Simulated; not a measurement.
# Geometry relaxation, with input and output: Mo

Mo (Im-3m, 1 atom in the cell), computed with DFT, PBE, PAW with the program's default frozen-core files, scalar-relativistic, no spin polarisation.

The structure was built on a prototype by a generator; it need not be a known phase. It belongs to a series of runs on one base structure; here: bulk cell relaxed. Figures and captions count atoms from 1; the log counts them from 0 in places.

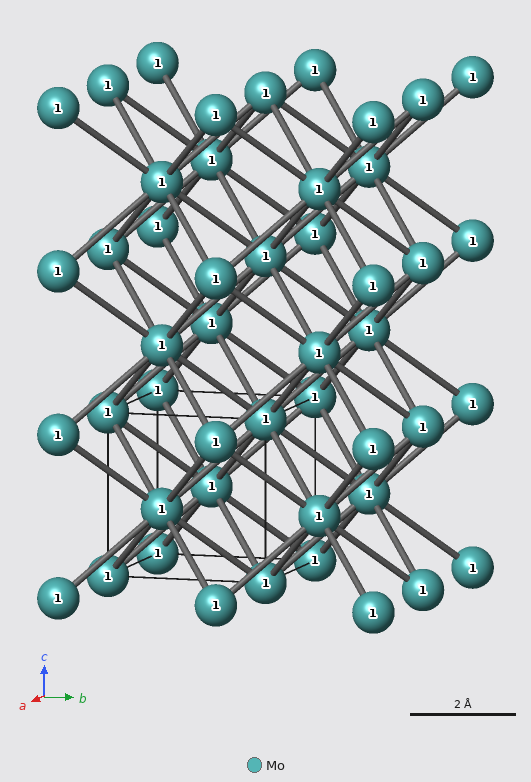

Fig. 1: The input geometry (ball-and-stick view of the cell 2 times as large as that of the calculation, set on its symmetry axes, repeated 2 × 2 × 3, seen slightly off an axis; atoms are numbered from 1 in the order of the input). Near neighbours in the crystal (not all of them lie inside the picture): Mo has 8 Mo at 2.74 Å.

The input
```yaml
crystal:
  lattice:
    - [-1.5813925127, 1.5813925127, 1.5813925127]
    - [1.5813925127, -1.5813925127, 1.5813925127]
    - [1.5813925127, 1.5813925127, -1.5813925127]
  atoms:
    - { symbol: Mo, position: [0.0, 0.0, 0.0] }
kpoints:
  mp_grid: { grid: [19, 19, 19] }
scf:
  occupations: { method: fermi_dirac, width: 0.1 }
hamiltonian:
  xc: pbe
  pseudopotentials: { kind: paw }
output:
  forces: true
  stress: true
  write_density: true
  write_potential: true
  elf: true
  volumetric_format: npy
relax:
  f_tol: 0.005
  max_steps: 40
  cell: {}
```

Hardware: 1 thread of Intel Xeon (Granite Rapids), 64 GiB of memory available, shared host.

Run as:
```bash
dft run input.yaml --threads 1 --pin off --max-ram 3584MiB --backend cpu --events-out ev --progress --plain --runs-dir out
```

Log
```
Engine: dft, x86_64-unknown-linux-gnu
Pseudopotentials: kind: paw
Pseudopotential: Mo, paw, valence charge 14, recommended cutoff 420 eV (normal), Mo.paw
Functional definition: PBE
  parameter kappa = 0.804
  parameter beta = 0.06672455060314922
  exchange = pbe_x(kappa = kappa, mu = beta*pi^2/3)
  correlation = pbe_c(beta = beta)
Crystal: 1 atoms, lattice volume = 15.819 Å³
Basis set: ecut = 420 eV, 321 PW (Γ), exchange–correlation on 40×40×40 points (8 copies of the dense FFT grid, shifted against one another)
Bands: 11, of which v1, the nominal top of the filled ones, is band 7 counted from 1 (6 counted from 0)
Symmetry: 48 space group operations
Space group: Im-3m (ITA 229), of the structure as read, at distance tolerance 2.5e-5 Å
k-points: 220 of 6859
Non-local potential: Mo, projectors of the file, l = 0: 3, l = 1: 2, l = 2: 2, l = 3: 1
PAW form: soft (Blöchl's): semilocal exchange-correlation on the pseudo side does not see the compensation charge
PAW one-centre angular grid: Mo, 590 points (default); XC on 64 Gauss nodes
Initial density: superposition of atomic densities (neutral atoms: chi_scale 0, normalization atom), corrected by the library's trained network
Initial wavefunctions: pseudopotential atomic-orbital guess
Functional: x = pbe(κ = 0.804, μ = 0.2195149727645171), c = pbe(β = 0.06672455060314922)
SCF iter   1: F=—  HF=-4956.032314 eV  |F-HF|=—  |Δ(HF+E_count)|=         —  Δρ=2.49e-3  dr2=5.23e-4  ethr=1.77e-3  ⟨swp⟩=5.0  Hψ=14089  notcnv=0
preconditioner: auto → none  [metal: Δε(μ)=0.014 eV  Ē_g=8.228 eV  σ=0.100 eV  W_gap=0.04  n_scr=0 (ndim 8)  ℏωp=22.9 eV  f_vac=0.000  D(μ)=0.63/eV (n_scr^D=0)]
SCF iter   2: F=—  HF=-4956.032287 eV  |F-HF|=—  |Δ(HF+E_count)|=   2.63e-5  Δρ=1.23e-3  dr2=9.20e-5  ethr=3.74e-6  ⟨swp⟩=2.7  Hψ=5587  notcnv=0
SCF iter   3: F=—  HF=-4956.032304 eV  |F-HF|=—  |Δ(HF+E_count)|=   1.67e-5  Δρ=2.84e-4  dr2=9.13e-6  ethr=6.57e-7  ⟨swp⟩=2.0  Hψ=3973  notcnv=0
SCF iter   4: F=—  HF=-4956.032303 eV  |F-HF|=—  |Δ(HF+E_count)|=   7.02e-7  Δρ=5.71e-5  dr2=1.80e-7  ethr=6.52e-8  ⟨swp⟩=2.1  Hψ=3029  notcnv=0
iter 5 did not close the SCF: its close was put off for the readings that it lacked (scf_convergence_deferred on its scf_iter line)
SCF iter   5: F=-4956.032303 eV  HF=-4956.032303 eV  |F-HF|=2.56e-8  |Δ(HF+E_count)|=   7.08e-9  Δρ=2.40e-5  dr2=3.55e-8  ethr=1.29e-9  ⟨swp⟩=2.0  Hψ=3967  notcnv=0
SCF iter   6: F=-4956.032303 eV  HF=-4956.032303 eV  |F-HF|=2.87e-9  |Δ(HF+E_count)|=   1.25e-8  Δρ=8.79e-6  dr2=4.14e-9  ethr=2.54e-10  ⟨swp⟩=4.5  Hψ=12112  notcnv=0
SCF 1 converged in 6 iterations: F = -4956.032303 eV  dr2 = 4.14e-9
  greatest PAW one-centre occupation: 0.998 electrons in one spin orbital (limit 2), on the Mo atom at site 0 (counted from 0), in its partial waves of l = 0
relax step   1: F+E_penalty+E_count = -4956.03230348 eV  Δ(F+E_penalty+E_count) = +0.000e0 eV  max|allowed force component| = 0.000e0 eV/Å  Δτ_max = 0.0000 Å  P = -0.479 GPa  Ω = 15.819 Å³  (6 SCF iters, dr2 threshold 1.00e-7 eV, accepted)
Crystal: 1 atoms, lattice volume = 15.730 Å³
Initial density: handed on by an earlier stage of this run
Initial wavefunctions: those handed on with the density
iter 1 solved again at ethr=5.21e-8 eV; its pass at ethr=3.10e-3 eV (dr2=7.30e-6 eV) is discarded
SCF iter   1: F=—  HF=-4956.032191 eV  |F-HF|=—  |Δ(HF+E_count)|=         —  Δρ=3.17e-4  dr2=5.66e-6  ethr=5.21e-8  ⟨swp⟩=2.2  Hψ=16853  notcnv=0
preconditioner: auto → none  [metal: Δε(μ)=0.004 eV  Ē_g=8.271 eV  σ=0.100 eV  W_gap=0.01  n_scr=0 (ndim 8)  ℏωp=22.9 eV  f_vac=0.000  D(μ)=0.63/eV (n_scr^D=0)]
SCF iter   2: F=—  HF=-4956.032193 eV  |F-HF|=—  |Δ(HF+E_count)|=   2.30e-6  Δρ=1.63e-4  dr2=1.35e-6  ethr=4.04e-8  ⟨swp⟩=1.0  Hψ=2420  notcnv=0
SCF iter   3: F=-4956.032194 eV  HF=-4956.032194 eV  |F-HF|=6.25e-8  |Δ(HF+E_count)|=   9.61e-7  Δρ=2.26e-5  dr2=7.56e-8  ethr=7.14e-10  ⟨swp⟩=5.4  Hψ=13608  notcnv=0
SCF 2 converged in 3 iterations: F = -4956.032194 eV  dr2 = 7.56e-8
relax step   2: F+E_penalty+E_count = -4956.03219372 eV  Δ(F+E_penalty+E_count) = +1.098e-4 eV  max|allowed force component| = 0.000e0 eV/Å  Δτ_max = 0.0000 Å  P = +0.980 GPa  Ω = 15.730 Å³  energy of the carried Pulay correction = +2.599e-5 eV  (3 SCF iters, dr2 threshold 1.00e-7 eV, rejected (line search))
Crystal: 1 atoms, lattice volume = 15.790 Å³
iter 1 solved again at ethr=2.36e-8 eV; its pass at ethr=3.10e-3 eV (dr2=3.30e-6 eV) is discarded
SCF iter   1: F=—  HF=-4956.032355 eV  |F-HF|=—  |Δ(HF+E_count)|=         —  Δρ=2.11e-4  dr2=2.39e-6  ethr=2.36e-8  ⟨swp⟩=2.2  Hψ=16792  notcnv=0
preconditioner: auto → none  [metal: Δε(μ)=0.005 eV  Ē_g=8.239 eV  σ=0.100 eV  W_gap=0.01  n_scr=0 (ndim 8)  ℏωp=22.9 eV  f_vac=0.000  D(μ)=0.63/eV (n_scr^D=0)]
SCF iter   2: F=—  HF=-4956.032356 eV  |F-HF|=—  |Δ(HF+E_count)|=   1.12e-6  Δρ=1.07e-4  dr2=5.87e-7  ethr=1.70e-8  ⟨swp⟩=1.0  Hψ=2420  notcnv=0
SCF iter   3: F=—  HF=-4956.032356 eV  |F-HF|=—  |Δ(HF+E_count)|=   1.47e-7  Δρ=4.73e-6  dr2=1.42e-9  ethr=4.19e-9  ⟨swp⟩=1.3  Hψ=2791  notcnv=0
SCF iter   4: F=—  HF=-4956.032356 eV  |F-HF|=—  |Δ(HF+E_count)|=  4.37e-11  Δρ=2.35e-6  dr2=8.36e-10  ethr=1.02e-11  ⟨swp⟩=2.0  Hψ=4015  notcnv=0
SCF iter   5: F=—  HF=-4956.032356 eV  |F-HF|=—  |Δ(HF+E_count)|=  3.27e-10  Δρ=3.13e-7  dr2=1.02e-11  ethr=5.97e-12  ⟨swp⟩=2.9  Hψ=3974  notcnv=0
SCF iter   6: F=-4956.032356 eV  HF=-4956.032356 eV  |F-HF|=9.09e-13  |Δ(HF+E_count)|=  1.82e-12  Δρ=3.07e-8  dr2=5.68e-14  ethr=1.00e-12  ⟨swp⟩=5.0  Hψ=8616  notcnv=0
SCF 3 converged in 6 iterations: F = -4956.032356 eV  dr2 = 5.68e-14
relax step   3: F+E_penalty+E_count = -4956.03235597 eV  Δ(F+E_penalty+E_count) = -5.249e-5 eV  max|allowed force component| = 0.000e0 eV/Å  Δτ_max = 0.0000 Å  P = -0.004 GPa  Ω = 15.790 Å³  energy of the carried Pulay correction = +8.548e-6 eV  (6 SCF iters, accepted)
Initial wavefunctions: pseudopotential atomic-orbital guess (no wavefunctions were taken with the density)
iter 1 solved again at ethr=2.26e-8 eV; its pass at ethr=3.10e-3 eV (dr2=3.17e-6 eV) is discarded
SCF iter   1: F=—  HF=-4956.032350 eV  |F-HF|=—  |Δ(HF+E_count)|=         —  Δρ=3.04e-6  dr2=1.94e-10  ethr=2.26e-8  ⟨swp⟩=3.2  Hψ=21311  notcnv=0
eigensolver tolerance schedule: the retry pair's looser diagonalisation over-reported the residual by 16291.38 of it (diagonalisation noise at 0.13 of the residual, at the tolerance the schedule requests for it); recorded, not acted on — ethr = c·dr2/N_el stays at c = 1.0e-1
SCF iter   2: F=—  HF=-4956.032350 eV  |F-HF|=—  |Δ(HF+E_count)|=   3.62e-7  Δρ=1.65e-6  dr2=5.86e-11  ethr=1.39e-12  ⟨swp⟩=2.7  Hψ=4436  notcnv=0
SCF iter   3: F=-4956.032350 eV  HF=-4956.032350 eV  |F-HF|=9.09e-13  |Δ(HF+E_count)|=  3.09e-11  Δρ=2.96e-7  dr2=3.79e-12  ethr=1.00e-12  ⟨swp⟩=3.8  Hψ=10662  notcnv=0
SCF 4 converged in 3 iterations: F = -4956.032350 eV  dr2 = 3.79e-12
relax step   4: F+E_penalty+E_count = -4956.03234953 eV  Δ(F+E_penalty+E_count) = +6.445e-6 eV  max|allowed force component| = 0.000e0 eV/Å  Δτ_max = 0.0000 Å  P = -0.003 GPa  Ω = 15.790 Å³  stress off target by 3.32e-3 GPa  SCF on the basis re-selected at this cell (its energy is not comparable with the rows above)  (3 SCF iters)
```

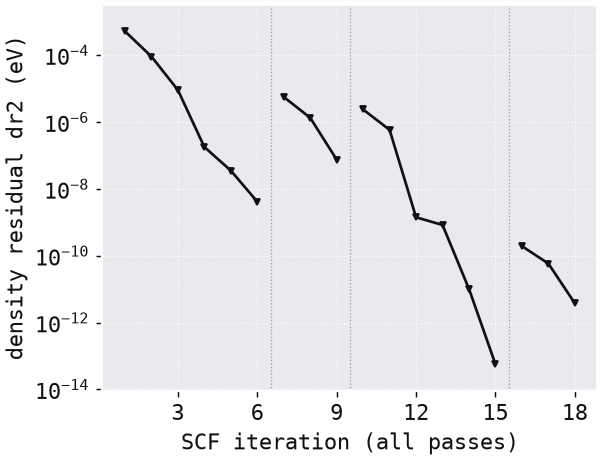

Fig. 2: Convergence of the self-consistent field: density residual dr2 against the SCF iteration. The dotted lines part the SCF passes of the relaxation: geometry steps, rejected trials and re-solves on a re-selected basis. The passes take 6, 3, 6 and 3 iterations.

```
basis re-selected at this cell: Δ(F+E_penalty+E_count) = +6.445e-6 eV, ΔP = +0.000 GPa vs the last step (what re-selecting the basis moved, of the pressure what is left beyond the Pulay correction that the steps carried, after the strain that the cell walked since its last selection, with what the two solves' SCF thresholds leave and, on support functions, any second-order correction that the steps lacked; it is no measure of the basis error at this ecutwfc). This SCF's stress stands 3.32e-3 GPa from its target on what of the cell is left free (relax.cell.stress_tol is 5.00e-2 GPa) and its largest allowed force component is 0.00e0 eV/Å (relax.f_tol is 5.00e-3 eV/Å): within both
SCF converged after 3 iterations
Free energy (F): -4956.032350 eV
Harris-Foulkes:  -4956.032350 eV  (|F-HF|=9.09e-13)
Internal energy: -4956.011192 eV  (E = F + TS)
E sigma→0 (E₀):  -4956.021771 eV
Entropy (-TS):   -0.021158 eV (-21.158 meV/atom)
Fermi energy:    20.856407 eV
--- Per-component energies (eV) ---
  E_band       = -58.127054
  E_kinetic    = 440.622571
  E_local      = -791.088256  (includes V_loc(G=0)·N_el)
  E_nonlocal   = 142.555854
  E_hartree    = 261.310811
  E_xc         = -183.487967
  E_vxc        = -229.007606  (∫ρ·V_xc dr)
  E_paw        = -3201.178935  (= ΣΔE_a)
  E_vpaw       = -143.831307  (= ΣTr[D̂ρ^β])
  E_aug_tail   = 0.000042  (compensation charges beyond the density's cutoff)
  E_ewald      = -1624.745311
  E_smearing   = -0.021158  (= −TS)
  E_closure    = 0.000000  (closes the sum)
  Σ components = -4956.032350   (vs F -4956.032350, Δ=0.00e0)
--- Forces (eV/Å), atoms counted from 1 ---
  atom   1  Mo    -0.00000000     0.00000000     0.00000000
  max |Σ_I F_I| component: 1.31e-31 eV/Å
--- Stress (GPa, compression-positive) ---
       -0.003316      -0.000000       0.000000
       -0.000000      -0.003316       0.000000
        0.000000       0.000000      -0.003316
  P = ⅓ Tr σ = -0.0033 GPa (-0.033 kbar)
--- Band table (eV; the first three rows and the last of 220) ---
  k-point 0: bands = ["-40.4199", "-13.7026", "-13.7026", "-13.7026", "13.6651", "19.5155", "19.5155", "19.5155", "22.5012", "22.5012", "35.5389"]
  k-point 1: bands = ["-40.4132", "-13.7419", "-13.7147", "-13.7028", "13.7868", "19.4470", "19.5050", "19.6292", "22.3988", "22.5031", "35.6296"]
  k-point 2: bands = ["-40.3937", "-13.8548", "-13.7497", "-13.7036", "14.1365", "19.2552", "19.4591", "19.9661", "22.1648", "22.5126", "35.8527"]
  k-point 219: bands = ["-39.9897", "-14.6388", "-14.6317", "-14.6317", "15.5344", "15.5552", "24.5964", "24.5964", "24.7274", "29.6566", "30.0818"]
--- Relaxed structure (3 steps of the walk, 2 accepted, 1 SCFs on fresh bases) ---
  F+E_penalty+E_count = -4956.03234953 eV   max|allowed force component| = 0.000e0 eV/Å   (the final SCF, on the basis selected at the relaxed cell)
  cell:  # Å, volume = 15.7898 Å³
    - [-1.5804199497777849, 1.5804199497777849, 1.5804199497777849]
    - [1.5804199497777849, -1.5804199497777849, 1.5804199497777849]
    - [1.5804199497777849, 1.5804199497777849, -1.5804199497777849]
  atoms:
    - { symbol: Mo, position: [0.0, 0.0, 0.0] }
```

File rho_z.tsv
```
# z_ang	rho[e/angstrom^3]
# format = dft-planar-average/11
# lattice	-1.580419950	1.580419950	1.580419950
# lattice	1.580419950	-1.580419950	1.580419950
# lattice	1.580419950	1.580419950	-1.580419950
# sites	1
# site	42	0.000000000	0.000000000	0.000000000
0.000000	1.596199e0
0.136868	1.560364e0
0.273737	1.451673e0
0.410605	1.273629e0
0.547474	1.047344e0
0.684342	8.118132e-1
0.821210	6.074622e-1
0.958079	4.593731e-1
1.094947	3.707140e-1
1.231815	3.280531e-1
1.368684	3.158794e-1
1.505552	3.280531e-1
1.642421	3.707140e-1
1.779289	4.593731e-1
1.916157	6.074622e-1
2.053026	8.118132e-1
2.189894	1.047344e0
2.326763	1.273629e0
2.463631	1.451673e0
2.600499	1.560364e0
```

File v_z.tsv
```
# z_ang	v_es[eV]	v_tot[eV]
# format = dft-planar-average/11
# xc	pbe
# density_cutoff_ev	1680
# datasets	Mo=:simpson_from_first_knot:soft
# lattice	-1.580419950	1.580419950	1.580419950
# lattice	1.580419950	-1.580419950	1.580419950
# lattice	1.580419950	1.580419950	-1.580419950
# sites	1
# site	42	0.000000000	0.000000000	0.000000000
0.000000	-2.624357e0	-1.813214e1
0.136868	-2.097417e0	-1.750801e1
0.273737	-5.646295e-1	-1.567924e1
0.410605	1.835321e0	-1.278696e1
0.547474	4.883613e0	-9.079310e0
0.684342	8.286189e0	-4.913717e0
0.821210	1.168138e1	-7.467855e-1
0.958079	1.467761e1	2.926440e0
1.094947	1.693830e1	5.686360e0
1.231815	1.828379e1	7.316919e0
1.368684	1.871811e1	7.839522e0
1.505552	1.828379e1	7.316919e0
1.642421	1.693830e1	5.686360e0
1.779289	1.467761e1	2.926440e0
1.916157	1.168138e1	-7.467855e-1
2.053026	8.286189e0	-4.913717e0
2.189894	4.883613e0	-9.079310e0
2.326763	1.835321e0	-1.278696e1
2.463631	-5.646295e-1	-1.567924e1
2.600499	-2.097417e0	-1.750801e1
```

Trajectory as extended XYZ (Å, eV, eV/Å), 4 frames, from step=1 to step=4
```
1
Lattice="-1.5814 1.5814 1.5814 1.5814 -1.5814 1.5814 1.5814 1.5814 -1.5814" Properties=species:S:1:pos:R:3:forces:R:3 step=1 energy=-4956.03230 pressure_GPa=-0.48
Mo    0.0000    0.0000    0.0000    0.0000   0.0000   0.0000
1
Lattice="-1.5784 1.5784 1.5784 1.5784 -1.5784 1.5784 1.5784 1.5784 -1.5784" Properties=species:S:1:pos:R:3:forces:R:3 step=2 energy=-4956.03219 pressure_GPa=0.98 accepted=F
Mo    0.0000    0.0000    0.0000    0.0000   0.0000   0.0000
1
Lattice="-1.5804 1.5804 1.5804 1.5804 -1.5804 1.5804 1.5804 1.5804 -1.5804" Properties=species:S:1:pos:R:3:forces:R:3 step=3 energy=-4956.03236 pressure_GPa=-0.00
Mo    0.0000    0.0000    0.0000    0.0000   0.0000   0.0000
1
Lattice="-1.5804 1.5804 1.5804 1.5804 -1.5804 1.5804 1.5804 1.5804 -1.5804" Properties=species:S:1:pos:R:3:forces:R:3 step=4 energy=-4956.03235 pressure_GPa=-0.00
Mo    0.0000    0.0000    0.0000    0.0000   0.0000   0.0000
```

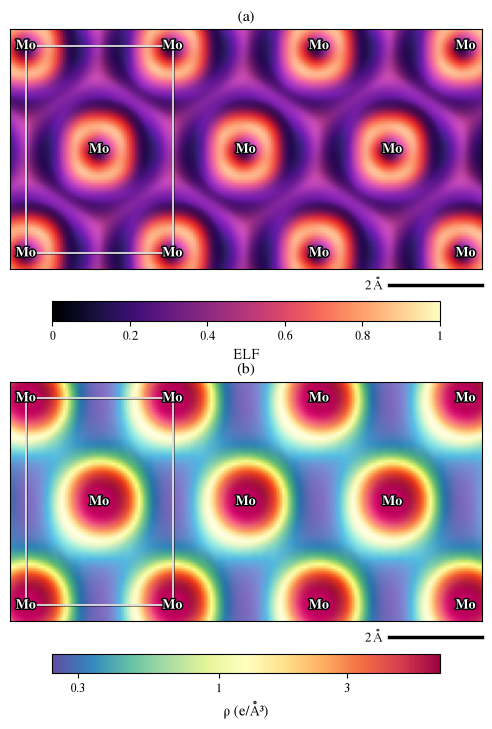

Fig. 3: (a) ELF; (b) valence charge density (pseudo) on the (110) plane of the conventional cell. Atoms in the plane: Mo. Mo–Mo (2.74 Å): ρ is about 0.37 e/Å³ halfway; the ELF is about 0.30 at the midpoint (no shared electron pair). Away from the nuclei the density in this plane falls to 0.24 e/Å³ at its lowest. The strong features right at Mo lie inside the PAW spheres (semicore, d or f shells) and say nothing about bonding. The fields are those of the smooth PAW valence density.

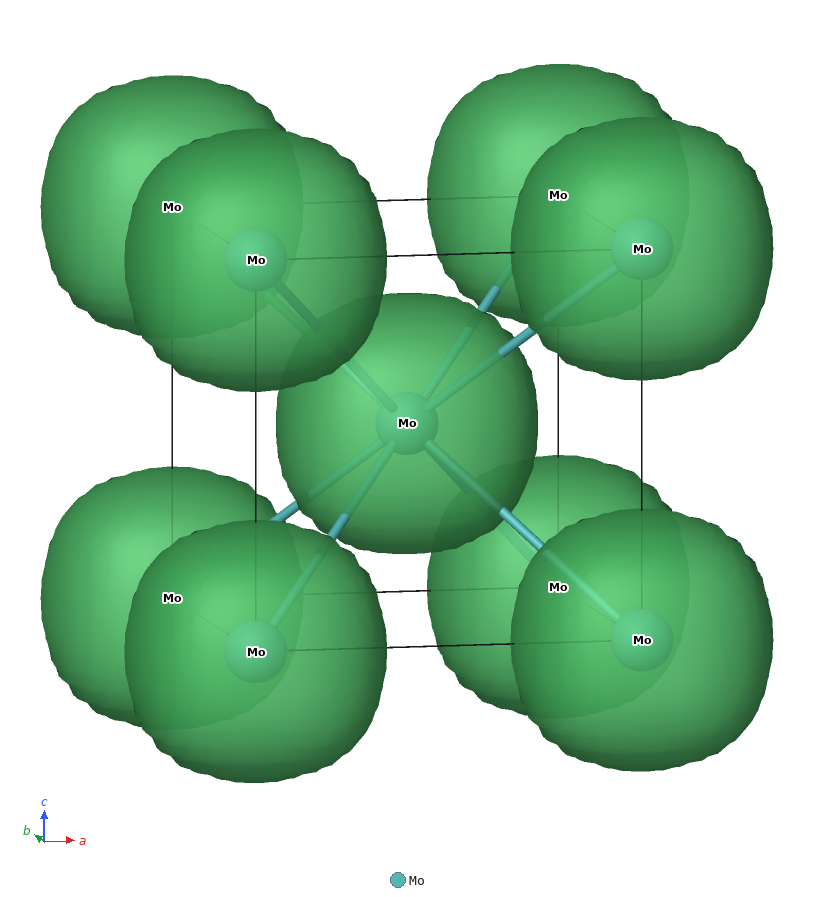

Fig. 4: Isosurface of the valence electron density at 0.5 e/Å³ (green), seen slightly off an axis. Sticks mark near contacts. The outline is the cell set on symmetry axes. At this value the density breaks into separate islands; it holds about 75 % of the electrons treated as valence (semicore included). It is pinched off along the Mo–Mo (2.74 Å) contacts. On the grid the lowest density along these lines, outside the cores, is 0.37 e/Å³ (Mo–Mo, 2.74 Å).

Key numbers

- outcome: converged
- space group (tolerance 0.01 Å): Im-3m (229)
- electrons treated: 14
- free energy: −4956.0323 eV
- Fermi energy: 20.856 eV
- pressure: 0.00 GPa
- final volume: 15.79 Å³
- largest force (length of the vector) at the end: under 0.001 eV/Å
- final cell: a = 2.737 Å, b = 2.737 Å, c = 2.737 Å, α = 109.47°, β = 109.47°, γ = 109.47°
- wall time: 4.5 s
- peak memory: 0.39 GiB
